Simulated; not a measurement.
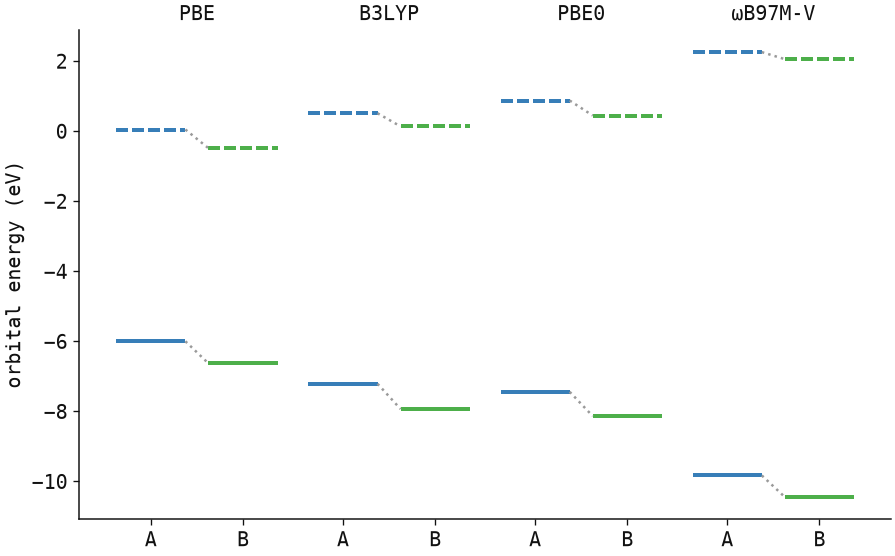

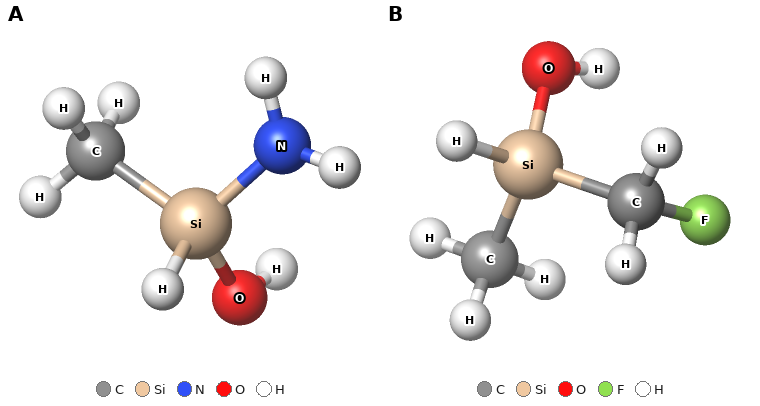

One change: A, CH₇NOSi (SMILES C[Si@H](N)O), becomes B, C₂H₇FOSi (SMILES C[Si@H](O)CF). NH₂ on Si is replaced by CH₂F (bound through C). HOMO (solid) and LUMO (dashed) computed in def2-TZVPP at PBE0-D4/def2-TZVP geometries, both minima by their frequencies, gas phase. Empty levels above zero depend strongly on the basis.

Question: What does the change do to HOMO and LUMO?

Answer: PBE: the HOMO falls by 0.63 eV, the LUMO falls by 0.53 eV, and the separation goes from 6.05 to 6.14 eV. B3LYP: the HOMO falls by 0.72 eV, the LUMO falls by 0.38 eV, and the separation goes from 7.72 to 8.07 eV. PBE0: the HOMO falls by 0.69 eV, the LUMO falls by 0.43 eV, and the separation goes from 8.32 to 8.58 eV. ωB97M-V: the HOMO falls by 0.62 eV, the LUMO falls by 0.20 eV, and the separation goes from 12.09 to 12.50 eV.

Question: Do the functionals agree on the effect?

Answer: They agree on the direction for both levels; the HOMO shift lies between −0.72 and −0.62 eV and the LUMO shift between −0.53 and −0.20 eV, while the separations themselves differ by up to 6.4 eV between functionals.

Note: one conformer of each flexible molecule.
